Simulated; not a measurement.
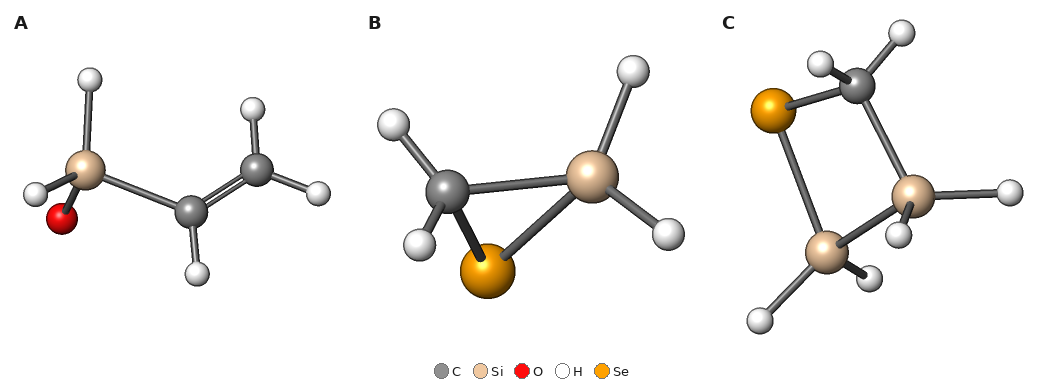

The picture comes from a calculation with the program.

**Match each picture to its SMILES.**
(1) C=C[SiH2][O]
(2) C1[SiH2][Se]1
(3) C1[SiH2][SiH2][Se]1

A is (1), B is (2), C is (3).

Run times: 3 timed runs behind this (inputs of 7 to 10 atoms) took 6 to 25 s of wall time each, on 2 to 4 threads of Arm Neoverse V1. The hosts were shared with other jobs. The program was a development build.
